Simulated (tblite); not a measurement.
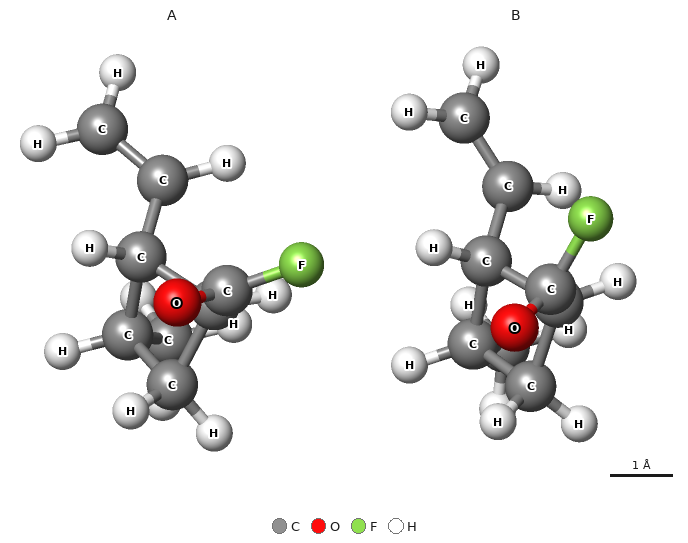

Two geometries of C₈H₁₁FO, drawn at one scale. One is the start of a relaxation, the other its converged end. The picture is a ball-and-stick view, seen from a free direction.

The calculation used GFN2-xTB geometry optimisation, gas phase in tblite 0.8.0. 

**Which one is relaxed?**

Structure B is the relaxed one. After 129 geometry steps the energy has fallen by 37.4 kJ/mol. The atom that moves furthest after the best rigid fit is the F atom (1.16 Å). By element the largest moves are F 1.16 Å, H 0.98 Å, O 0.44 Å, C 0.42 Å. Near-neighbour distances that change, for instance: C–C 1.541 → 1.480 Å, C–O 1.226 → 1.181 Å, C–F 1.335 → 1.372 Å, C–C 1.352 → 1.321 Å. Bond angles that change, for instance: C–C–F 116.3° → 110.9°, C–C–H 121.0° → 116.2°, C–C–C 120.0° → 115.6°. Groups turn about C–C by about 35°, C–C by about 30°.

Timing: the GFN2-xTB geometry optimisation behind this (21 atoms in its input) took 1.6 s (wall time) on one thread of AMD EPYC 7R43, with a peak memory of 0.18 GiB. The host was shared with other jobs, which can slow a run.
